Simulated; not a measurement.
## Electronic structure of GaSb in real space

Input file:

```
crystal:
  lattice:
    - [0.0, 3.0658787979, 3.0352200099]
    - [3.0658787979, 0.0, 3.0352200099]
    - [3.0658787979, 3.0658787979, 0.0]
  atoms:
    - { symbol: Ga, position: [0.0, 0.0, 0.0] }
    - { symbol: Sb, position: [0.25, 0.25, 0.25] }
kpoints:
  mp_grid: { grid: [8, 8, 8] }
  band_path:
    path:
      - [0.0, 0.0, 0.0]
      - [-0.5, -0.5, 0.0]
      - [-0.375, -0.375, 0.25]
      - [-0.375, 0.0, 0.375]
      - [0.0, 0.0, 0.5]
      - [-0.5, -0.25, 0.25]
    npoints: 1
hamiltonian:
  xc: r2scan
scf:
  occupations: { method: fermi_dirac, width: 0.02 }
  n_extra_bands: 8
magnetization:
  noncollinear: true
  spin_orbit: true
output:
  forces: true
  stress: true
  eigenvalues: true
  write_density: true
  write_potential: true
  elf: true
  volumetric_format: npy
```

Below, planes, directions and counts refer to the conventional cell (a = 4.34 Å, b = 4.34 Å, c = 6.07 Å, α = 90.00°, β = 90.00°, γ = 90.00°).

Space group I-4m2; started from the zincblende prototype, which need not be the ambient phase; changed on purpose from its base cell (uniaxial z strain -1.0%).

Method: DFT, r2SCAN with spin-orbit coupling, plane waves, PAW.

Core electrons are frozen (PAW), and the valence fields are smoothed inside the atomic spheres.

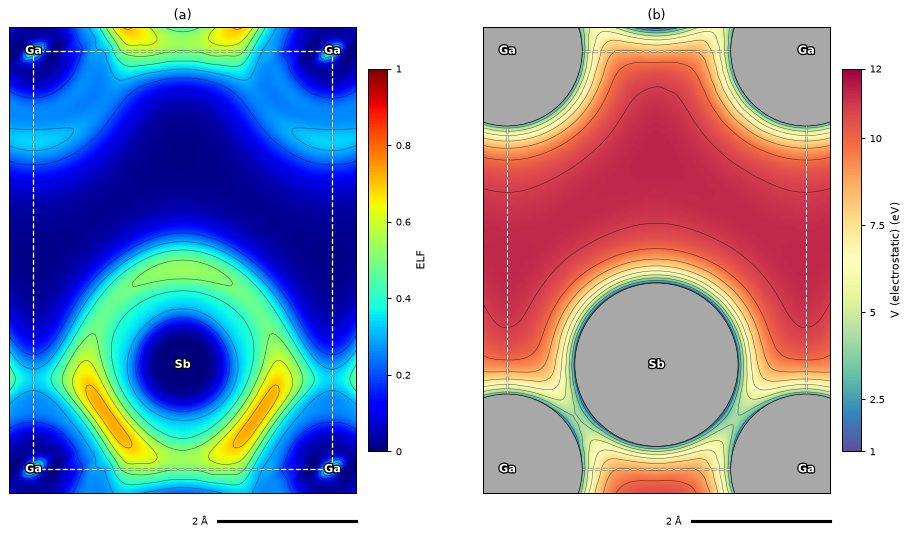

Figure 1. (a) ELF; (b) electrostatic potential (local pseudopotential plus Hartree) felt by an electron on the (100) plane of the conventional cell. Grey discs cover the atomic cores in the potential map.

Interpret the plot.

- The section cuts through Ga and Sb sites.
- Ga–Sb (2.65 Å): the ELF peaks at about 0.75 between the atoms.
- Outside the cores the potential energy rises away from the atoms and is highest about 2.6 Å from the nearest atoms; its zero is arbitrary.

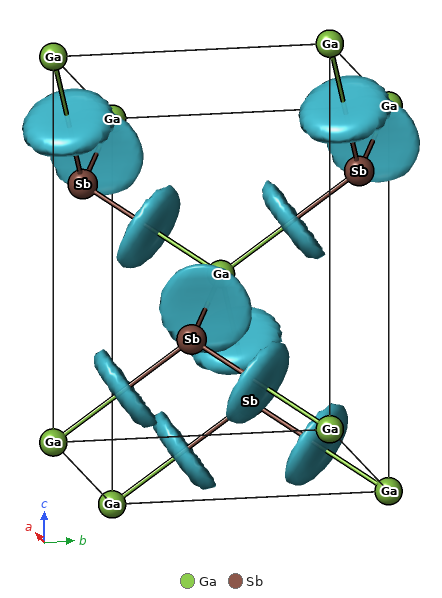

Figure 2. Isosurface of the electron localisation function at 0.65 (cyan), seen at an oblique angle. Only the valence region is drawn (cores and ρ < 0.01 e/Å³ removed). Sticks mark near contacts.

Identify the bonds, lone pairs and shells in this picture.

At this value the surface marks out eight regions between bonded Ga–Sb atoms (shared pairs), counted in one cell of 4 atoms. Any copies at cell faces, edges or corners count once.

Does the calculation give a band gap?

It is gapped, with a Kohn–Sham gap of 0.25 eV on the k-point mesh, an upper bound to the gap of this method.

The run behind this (2 atoms in its input) needed 22 s of wall time on one NVIDIA H100 GPU, with 2 threads of AMD EPYC 7R13 (Zen 3). The host was shared, so the time is rough. The program was a development build.
